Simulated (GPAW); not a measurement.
# Deformation density of KZnF₃

KZnF₃ in the cubic space group Pm3̄m; a = 4.100 Å. Plotted is the PBE density from GPAW (a 550 eV cutoff and 5 × 5 × 5 k-points) minus the superposed densities of free spherical atoms, in a plane that holds the shortest Zn–F distance. The geometry is the one relaxed with PBE. Red marks more electrons than in the free atoms, blue fewer; grey discs hide the 0.65 Å about each nucleus in or near the plane.

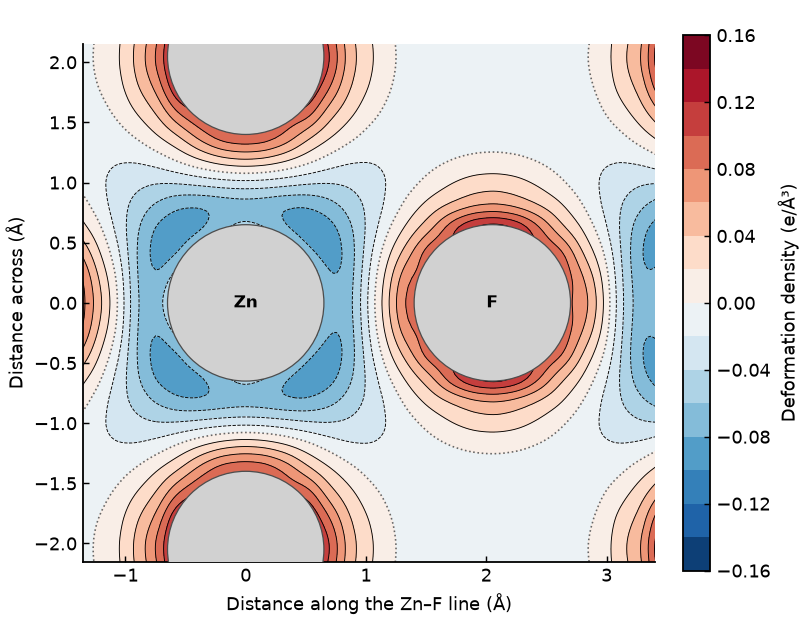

Zn and F are 2.05 Å apart. Halfway between them the deformation density is −0.015 e/Å³. In this plane F sits in a shell of extra electrons and Zn in one of missing electrons. Counted over the region closer to an atom than to any other, the charges are F −0.21 e, K +0.17 e and Zn +0.46 e (positive where electrons were lost). In the whole cell, more than half an ångström from the nuclei, the deformation density runs from −0.104 to 0.160 e/Å³.

Values given without a source come from calculations.

Measured cost: 8.7 s on 4 MPI ranks of Arm Neoverse V1, shared host (GPAW, SCF and density, PBE, KZnF3, 5 atoms, k-mesh 5×5×5, cutoff 550 eV).
